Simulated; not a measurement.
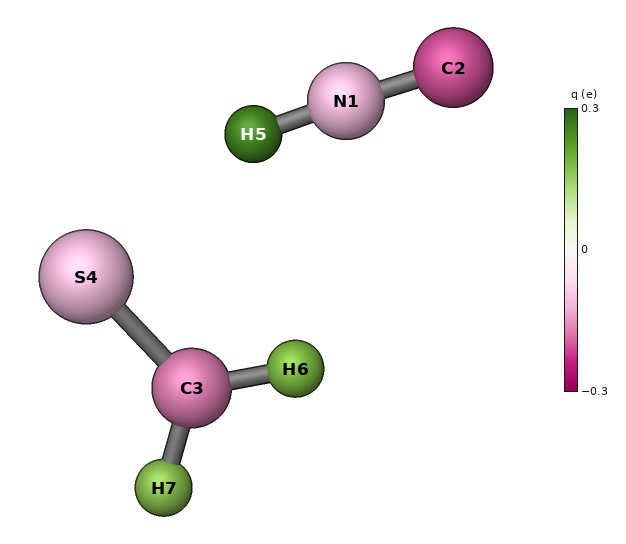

Atoms are coloured by their Mulliken charges. Computed geometry: PBE0-D4/def2-TZVP optimisation. No frequency run is at hand to confirm it as a minimum. Properties computed with RKS PBE0-D4/def2-TZVP.

Which atom carries the highest charge (most positive or least negative)?

H5 (0.25 e).

And the lowest?

C2 (−0.20 e).

List the Mulliken charges.

```tsv
atom	value (e)
N1	−0.11
C2	−0.20
C3	−0.17
S4	−0.11
H5	0.25
H6	0.18
H7	0.17
```

Mulliken values depend strongly on the basis set and can even reverse the polarity of a bond.

Run time: the PBE0-D4/def2-TZVP run behind this (7 atoms in its input) needed 19 s (wall time) on 2 threads of Arm Neoverse V2. The host was shared with other jobs. The program was a development build.
